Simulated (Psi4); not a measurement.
Single-point calculation of GaHCl2O (charge +1)

System: GaHCl2O, charge +1, multiplicity 2.
Method: CAM-B3LYP/def2-SVP, UKS (Psi4 1.11).

The geometry is that of the parent species in another charge or spin state. The geometry comes from this level: PBE0-D4/def2-TZVP.

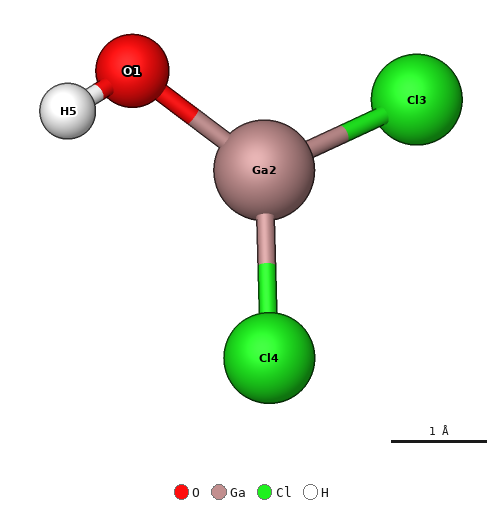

The input geometry (ball-and-stick view, seen at a tilt; atoms are numbered from 1 in the order of the input). Sticks mark near contacts.

## Input file (job.py)
```python
import psi4

psi4.set_memory(2200000000)
psi4.set_num_threads(1)
psi4.set_output_file('cl2gaho.out', False)

mol = psi4.geometry("""
1 2
O      0.48093530     2.55982301     0.46468365
Ga     0.22393255    -0.74549696     0.10733644
Cl     2.83458919    -3.08951324     1.99876332
Cl    -2.66054541    -2.33626841    -2.18414545
H     -0.78461429     3.47218278    -0.46487263
units bohr
symmetry c1
""")

psi4.set_options({
    'basis': 'def2-SVP',
    'reference': 'uks',
    'puream': True,
    'e_convergence': 1e-09,
    'd_convergence': 1e-08,
    'scf_type': 'pk',
    'dft_radial_points': 99,
    'dft_spherical_points': 590,
    'maxiter': 100,
})

e_tot, wfn = psi4.energy("cam-b3lyp", molecule=mol, return_wfn=True)
psi4.oeprop(wfn, "MAYER_INDICES", "DIPOLE", "WIBERG_LOWDIN_INDICES", title="CAM-B3LYP")
print(f'total energy {e_tot:.8f} hartree = {e_tot * 27.211386:.5f} eV')
for k, v in sorted(psi4.core.scalar_variables().items()):
    print(f'{k:45s} {v:18.10f}')
```

Run on 1 thread of AMD EPYC (Zen 3), 176 GiB of memory available, shared host.

Launched with:
```bash
python job.py
```

## What the program printed
```
Psi4 1.11 release

   => Loading Basis Set <=

    Name: DEF2-SVP
    Role: ORBITAL
    Keyword: BASIS

         ---------------------------------------------------------
                                   SCF
                              UKS Reference
                        1 Threads,   2098 MiB Core
         ---------------------------------------------------------

  ==> Geometry <==

    Molecular point group: c1
    Full point group: C1

    Geometry (in Bohr), charge = 1, multiplicity = 2:

       Center              X                  Y                   Z               Mass
    ------------   -----------------  -----------------  -----------------  -----------------
         O            0.298582814534     3.821635324054     0.414129395781    15.994914619570
         GA           0.041580064534     0.516315354054     0.056782185781    68.925573500000
         CL           2.652236704534    -1.827700925946     1.948209065781    34.968852682000
         CL          -2.842897895466    -1.074456095946    -2.234699704219    34.968852682000
         H           -0.966966775466     4.733995094054    -0.515426884219     1.007825032230

  Running in c1 symmetry.

  Rotational constants: A =      0.14099  B =      0.07112  C =      0.04727 [cm^-1]
  Rotational constants: A =   4226.81891  B =   2132.12027  C =   1417.23109 [MHz]
  Nuclear repulsion =  438.684256498237346

  Charge       = 1
  Multiplicity = 2
  Electrons    = 73
  Nalpha       = 37
  Nbeta        = 36

  ==> Algorithm <==

  SCF Algorithm Type is PK.
  DIIS enabled.
  MOM disabled.
  Fractional occupation disabled.
  Guess Type is SAD.
  Energy threshold   = 1.00e-09
  Density threshold  = 1.00e-08
  Integral threshold = 1.00e-12

  ==> Primary Basis <==

  Basis Set: DEF2-SVP
    Blend: DEF2-SVP
    Number of shells: 37
    Number of basis functions: 87
    Number of Cartesian functions: 93
    Spherical Harmonics?: true
    Max angular momentum: 2

  ==> DFT Potential <==

   => LibXC <=

    Version 7.1.2

   => Composite Functional: CAM-B3LYP <=

    CAM-B3LYP Hyb-GGA Exchange-Correlation Functional

    Deriv               =              1
    GGA                 =           TRUE
    Meta                =          FALSE

    Exchange Hybrid     =           TRUE
    MP2 Hybrid          =          FALSE

   => Exchange Functionals <=

    0.3500         Becke 88 [omega = 0.3300]
    0.4600   Short-range recipe for B88 functional - erf [omega = 0.3300]

   => Exact (HF) Exchange <=

    0.4600            HF,LR [omega = 0.3300]
    0.1900               HF

   => Correlation Functionals <=

    0.1900   Vosko, Wilk & Nusair (VWN5)
    0.8100   Lee, Yang & Parr

   => LibXC Density Thresholds  <==

    XC_HYB_GGA_XC_CAM_B3LYP:  1.00E-14

   => Molecular Quadrature <=

    Radial Scheme          =       TREUTLER
    Pruning Scheme         =           NONE
    Nuclear Scheme         =       TREUTLER

    Blocking Scheme        =         OCTREE
    BS radius alpha        =              1
    Pruning alpha          =              1
    Radial Points          =             99
    Spherical Points       =            590
    Total Points           =         276021
    Total Blocks           =           2088
    Max Points             =            256
    Max Functions          =             80
    Weights Tolerance      =       1.00E-15

  ==> Integral Setup <==

  Using in-core PK algorithm.
   Calculation information:
      Number of atoms:                   5
      Number of AO shells:              37
      Number of primitives:             83
      Number of atomic orbitals:        93
      Number of basis functions:        87

      Integral cutoff                 1.00e-12
      Number of threads:                 1

  Performing in-core PK
  Using 21986118 doubles for integral storage.
  We computed 194081 shell quartets total.
  Whereas there are 247456 unique shell quartets.

  Computing range-separated integrals for PK
  We computed 194081 wK shell quartets total.
  Whereas there are 247456 wK unique shell quartets.

  ==> DiskJK: Disk-Based J/K Matrices <==

    J tasked:                  Yes
    K tasked:                  Yes
    wK tasked:                 Yes
    Omega:               3.300E-01
    Memory [MiB]:             1108
    Schwarz Cutoff:          1E-12

  Cached 100.0% of DFT collocation blocks in 0.454 [GiB].

  Minimum eigenvalue in the overlap matrix is 2.3830694835E-02.
  Reciprocal condition number of the overlap matrix is 6.0280220263E-03.
    Using symmetric orthogonalization.

  ==> Pre-Iterations <==

  SCF Guess: Superposition of Atomic Densities via on-the-fly atomic UHF (no occupation information).

   -------------------------
    Irrep   Nso     Nmo
   -------------------------
     A         87      87
   -------------------------
    Total      87      87
   -------------------------

  ==> Iterations <==

                        Total Energy        Delta E     RMS |[F,P]|

   @UKS iter SAD: -2917.11507844024027   -2.91712e+03   0.00000e+00
   @UKS iter   1: -2918.52017261197670   -1.40509e+00   2.93616e-02 DIIS/ADIIS
   @UKS iter   2: -2901.49421575038468    1.70260e+01   1.05091e-01 ADIIS
   @UKS iter   3: -2919.26345964041911   -1.77692e+01   2.32750e-02 DIIS/ADIIS
   @UKS iter   4: -2920.04943221436679   -7.85973e-01   9.15354e-03 DIIS/ADIIS
   @UKS iter   5: -2920.18212191926386   -1.32690e-01   5.35309e-03 DIIS/ADIIS
   @UKS iter   6: -2920.23416274580632   -5.20408e-02   4.18624e-03 DIIS/ADIIS
   @UKS iter   7: -2920.28462226570264   -5.04595e-02   2.46009e-03 DIIS/ADIIS
   @UKS iter   8: -2920.30424604400650   -1.96238e-02   1.11960e-03 DIIS/ADIIS
   @UKS iter   9: -2920.30850445386386   -4.25841e-03   5.44160e-04 DIIS/ADIIS
[... 25 lines of further cycles ...]
   @UKS iter  35: -2920.31055624360397   -2.95410e-07   3.92314e-07 DIIS
   @UKS iter  36: -2920.31055630589935   -6.22954e-08   2.22487e-07 DIIS
   @UKS iter  37: -2920.31055632132120   -1.54218e-08   2.37214e-07 DIIS
   @UKS iter  38: -2920.31055633023243   -8.91123e-09   1.04773e-07 DIIS
   @UKS iter  39: -2920.31055633122605   -9.93623e-10   2.10013e-07 DIIS
   @UKS iter  40: -2920.31055633167261   -4.46562e-10   3.40061e-08 DIIS
   @UKS iter  41: -2920.31055633173128   -5.86624e-11   5.17382e-08 DIIS
   @UKS iter  42: -2920.31055633173173   -4.54747e-13   3.29276e-08 DIIS
   @UKS iter  43: -2920.31055633173628   -4.54747e-12   2.05335e-08 DIIS
   @UKS iter  44: -2920.31055633175993   -2.36469e-11   2.86138e-09 DIIS
  Energy and wave function converged.

  ==> Post-Iterations <==

   Electrons on quadrature grid:
      Nalpha   =   37.0000011083 ; deviation = 1.108e-06
      Nbeta    =   36.0000011336 ; deviation = 1.134e-06
      Ntotal   =   73.0000022419 ; deviation = 2.242e-06

   @Spin Contamination Metric:   9.913646982E-03
   @S^2 Expected:                7.500000000E-01
   @S^2 Observed:                7.599136470E-01
   @S   Expected:                5.000000000E-01
   @S   Observed:                5.000000000E-01

    Orbital Energies [Eh]
    ---------------------

    Alpha Occupied:

       1A   -372.887000     2A   -101.861779     3A   -101.855939
       4A    -46.263936     5A    -41.032590     6A    -41.029406
       7A    -41.028151     8A    -19.447559     9A     -9.814790
      10A     -9.809087    11A     -7.584951    12A     -7.579393
      13A     -7.578818    14A     -7.573120    15A     -7.572768
      16A     -7.567452    17A     -5.869180    18A     -4.160074
      19A     -4.155195    20A     -4.151530    21A     -1.297014
      22A     -1.226893    23A     -1.224774    24A     -1.209376
      25A     -1.206758    26A     -1.190094    27A     -1.157876
      28A     -1.145233    29A     -0.807709    30A     -0.750261
      31A     -0.700654    32A     -0.678196    33A     -0.668171
      34A     -0.658550    35A     -0.644029    36A     -0.634129
      37A     -0.620525

    Alpha Virtual:

      38A     -0.235540    39A     -0.200442    40A     -0.105904
      41A     -0.071019    42A     -0.062657    43A     -0.007514
      44A      0.068348    45A      0.085669    46A      0.110666
      47A      0.153547    48A      0.211254    49A      0.251746
      50A      0.271592    51A      0.353937    52A      0.444291
      53A      0.468028    54A      0.507020    55A      0.564302
      56A      0.565030    57A      0.576778    58A      0.584732
      59A      0.598933    60A      0.625761    61A      0.632783
      62A      0.646534    63A      0.718590    64A      0.730316
      65A      0.774273    66A      0.800232    67A      0.808968
      68A      0.869453    69A      0.879442    70A      0.956372
      71A      1.033184    72A      1.084434    73A      1.143062
      74A      1.195078    75A      1.324629    76A      1.512031
      77A      1.834397    78A      1.846360    79A      1.859125
      80A      1.934753    81A      2.022999    82A      2.128332
      83A      2.523622    84A      2.757822    85A      2.812127
      86A      2.966620    87A      3.562862

    Beta Occupied:

       1A   -372.887106     2A   -101.858398     3A   -101.852713
       4A    -46.263875     5A    -41.032581     6A    -41.029412
       7A    -41.028079     8A    -19.443592     9A     -9.811527
      10A     -9.805975    11A     -7.577537    12A     -7.573505
      13A     -7.572443    14A     -7.571124    15A     -7.567568
      16A     -7.565547    17A     -5.869180    18A     -4.160105
      19A     -4.155145    20A     -4.151485    21A     -1.289033
      22A     -1.223113    23A     -1.220069    24A     -1.209494
      25A     -1.206649    26A     -1.188080    27A     -1.138886
      28A     -1.123390    29A     -0.803712    30A     -0.740199
      31A     -0.688565    32A     -0.655231    33A     -0.639283
      34A     -0.631821    35A     -0.593664    36A     -0.589680

    Beta Virtual:

      37A     -0.477237    38A     -0.230594    39A     -0.198090
      40A     -0.099396    41A     -0.067296    42A     -0.060106
      43A     -0.004803    44A      0.071655    45A      0.085628
      46A      0.112960    47A      0.154194    48A      0.213665
      49A      0.253372    50A      0.281504    51A      0.363584
      52A      0.453079    53A      0.476252    54A      0.512085
      55A      0.592902    56A      0.595454    57A      0.596768
      58A      0.605553    59A      0.616738    60A      0.638259
      61A      0.647506    62A      0.652025    63A      0.732345
      64A      0.751233    65A      0.783238    66A      0.805741
      67A      0.814295    68A      0.880277    69A      0.887082
      70A      0.966588    71A      1.042376    72A      1.092851
      73A      1.148264    74A      1.199859    75A      1.327025
      76A      1.513426    77A      1.835216    78A      1.845697
      79A      1.858540    80A      1.935146    81A      2.023704
      82A      2.131056    83A      2.535394    84A      2.765364
      85A      2.821766    86A      2.972070    87A      3.567076

    Final Occupation by Irrep:
              A
    DOCC [    36 ]
    SOCC [     1 ]
    NA   [    37 ]
    NB   [    36 ]

  @UKS Final Energy: -2920.31055633175993

   => Energetics <=

    Nuclear Repulsion Energy =            438.6842564982373460
    One-Electron Energy =               -4914.7153150538460977
    Two-Electron Energy =                1664.1332795260368584
    DFT Exchange-Correlation Energy =    -108.4127773021879904
    Empirical Dispersion Energy =           0.0000000000000000
    VV10 Nonlocal Energy =                  0.0000000000000000
    Total Energy =                      -2920.3105563317599263

  UHF NO Occupations:
  HONO-2 :   35  A 1.9988388
  HONO-1 :   36  A 1.9966898
  HONO-0 :   37  A 1.0000000
  LUNO+0 :   38  A 0.0033102
  LUNO+1 :   39  A 0.0011612
  LUNO+2 :   40  A 0.0002141
  LUNO+3 :   41  A 0.0001875

Computation Completed

Properties will be evaluated at   0.000000,   0.000000,   0.000000 [a0]

Properties computed using the SCF density matrix

 Multipole Moments:

 ------------------------------------------------------------------------------------
     Multipole            Electronic (a.u.)      Nuclear  (a.u.)        Total (a.u.)
 ------------------------------------------------------------------------------------

 L = 1.  Multiply by 2.5417464519 to convert [e a0] to [Debye]
 Dipole X            :          0.0651459           -0.5305625           -0.4654166
 Dipole Y            :         -1.9794391            1.9761843           -0.0032548
 Dipole Z            :         -0.0675273           -0.3124848           -0.3800121
 Magnitude           :                                                    0.6008597

 ------------------------------------------------------------------------------------

	total time  =         51 seconds =       0.85 minutes

Properties will be evaluated at   0.000000,   0.000000,   0.000000 [a0]

Properties computed using the CAM-B3LYP density matrix

 Multipole Moments:

 ------------------------------------------------------------------------------------
     Multipole            Electronic (a.u.)      Nuclear  (a.u.)        Total (a.u.)
 ------------------------------------------------------------------------------------

 L = 1.  Multiply by 2.5417464519 to convert [e a0] to [Debye]
 Dipole X            :          0.0651459           -0.5305625           -0.4654166
 Dipole Y            :         -1.9794391            1.9761843           -0.0032548
 Dipole Z            :         -0.0675273           -0.3124848           -0.3800121
 Magnitude           :                                                    0.6008597

 ------------------------------------------------------------------------------------

  Mayer Bond Indices:

  Total Bond Index:
  Irrep: 1 Size: 5 x 5

                 1                   2                   3                   4                   5

    1     0.00000000000000     1.21119376175149     0.10818557769222     0.12636193902184     0.93077618179781
    2     1.21119376175149     0.00000000000000     1.09682806807345     1.05522332234697     0.03632545468337
    3     0.10818557769222     1.09682806807345     0.00000000000000     0.32628592467049     0.00353177103277
    4     0.12636193902184     1.05522332234697     0.32628592467049     0.00000000000000     0.00293586391429
    5     0.93077618179781     0.03632545468337     0.00353177103277     0.00293586391429     0.00000000000000

  Alpha Contribution:
  Irrep: 1 Size: 5 x 5

                 1                   2                   3                   4                   5

    1     0.00000000000000     0.59118446675205     0.01302750729977     0.01701648593960     0.46677962037539
    2     0.59118446675205     0.00000000000000     0.52960134392734     0.50472573301676     0.01757990311275
    3     0.01302750729977     0.52960134392734     0.00000000000000     0.01594273147147     0.00157877239747
    4     0.01701648593960     0.50472573301676     0.01594273147147     0.00000000000000     0.00109517180906
    5     0.46677962037539     0.01757990311275     0.00157877239747     0.00109517180906     0.00000000000000

  Beta Contribution:
  Irrep: 1 Size: 5 x 5

                 1                   2                   3                   4                   5

    1     0.00000000000000     0.62000929499944     0.09515807039245     0.10934545308224     0.46399656142242
    2     0.62000929499944     0.00000000000000     0.56722672414611     0.55049758933021     0.01874555157062
    3     0.09515807039245     0.56722672414611     0.00000000000000     0.31034319319902     0.00195299863531
    4     0.10934545308224     0.55049758933021     0.31034319319902     0.00000000000000     0.00184069210523
    5     0.46399656142242     0.01874555157062     0.00195299863531     0.00184069210523     0.00000000000000

  Atomic Valences:

 #  #
 Irrep: 1
      1:    2.376517460263357
      2:    3.399570606855276
      3:    1.534831341468927
      4:    1.510807049953588
      5:    0.973569271428240

  Wiberg Bond Indices using Orthogonal Lowdin Orbitals:

  Total Bond Index:
  Irrep: 1 Size: 5 x 5

                 1                   2                   3                   4                   5

    1     0.00000000000000     1.44198150616487     0.10573705878805     0.12719957213647     1.08366967557010
    2     1.44198150616487     0.00000000000000     1.52603276097468     1.48800922395666     0.08433811091722
    3     0.10573705878805     1.52603276097468     0.00000000000000     0.31138772415705     0.00646405243432
    4     0.12719957213647     1.48800922395666     0.31138772415705     0.00000000000000     0.00730705543885
    5     1.08366967557010     0.08433811091722     0.00646405243432     0.00730705543885     0.00000000000000

  Alpha Contribution:
  Irrep: 1 Size: 5 x 5

                 1                   2                   3                   4                   5

    1     0.00000000000000     0.70885277033476     0.01455767348729     0.02043056199253     0.54740386493519
    2     0.70885277033476     0.00000000000000     0.75577457260109     0.73367656346009     0.04125472178882
    3     0.01455767348729     0.75577457260109     0.00000000000000     0.01744621683580     0.00219507402379
    4     0.02043056199253     0.73367656346009     0.01744621683580     0.00000000000000     0.00246080178832
    5     0.54740386493519     0.04125472178882     0.00219507402379     0.00246080178832     0.00000000000000

  Beta Contribution:
  Irrep: 1 Size: 5 x 5

                 1                   2                   3                   4                   5

    1     0.00000000000000     0.73312873583011     0.09117938530076     0.10676901014394     0.53626581063490
    2     0.73312873583011     0.00000000000000     0.77025818837360     0.75433266049657     0.04308338912840
    3     0.09117938530076     0.77025818837360     0.00000000000000     0.29394150732125     0.00426897841053
    4     0.10676901014394     0.75433266049657     0.29394150732125     0.00000000000000     0.00484625365054
    5     0.53626581063490     0.04308338912840     0.00426897841053     0.00484625365054     0.00000000000000

  Atomic Valences:

 #  #
 Irrep: 1
      1:    2.758587812659496
      2:    4.540361602013433
      3:    1.949621596354103
      4:    1.933903575689033
      5:    1.181778894360488
```

## Summary

```csv
quantity,value
outcome,converged
total energy,−2920.310556 hartree
basis functions,87
⟨S²⟩,0.760
wall time,52 s
peak memory,0.86 GiB
```
